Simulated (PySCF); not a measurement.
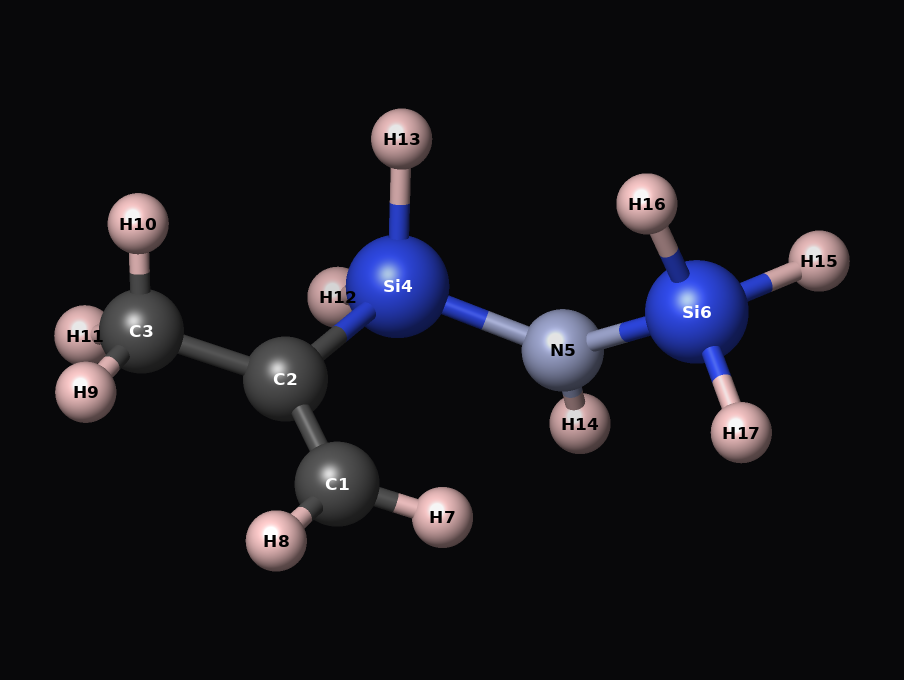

Computed geometry: PBE0-D3(BJ)/def2-SVP optimisation. No frequency run is at hand to confirm it as a minimum. Properties computed with delta-SCF UKS SCAN, pcX-2 on the ionised atom, pcseg-1 elsewhere, spin-free X2C (PySCF 2.14.0).

Give the core-electron binding energies (to vacuum; p and d levels without spin–orbit splitting) of C1 1s, C2 1s, C3 1s, Si4 1s, Si4 2p, N5 1s, Si6 1s, Si6 2p.

```json
{"atom": "C1", "level": "1s", "binding energy (eV)": "289.9"}
{"atom": "C2", "level": "1s", "binding energy (eV)": "289.9"}
{"atom": "C3", "level": "1s", "binding energy (eV)": "290.7"}
{"atom": "Si4", "level": "1s", "binding energy (eV)": "1846.5"}
{"atom": "Si4", "level": "2p", "binding energy (eV)": "106.9"}
{"atom": "N5", "level": "1s", "binding energy (eV)": "404.1"}
{"atom": "Si6", "level": "1s", "binding energy (eV)": "1846.9"}
{"atom": "Si6", "level": "2p", "binding energy (eV)": "107.2"}
```

Run time: the PySCF run behind this (17 atoms in its input) took 1.8 min on one thread (processor not recorded).
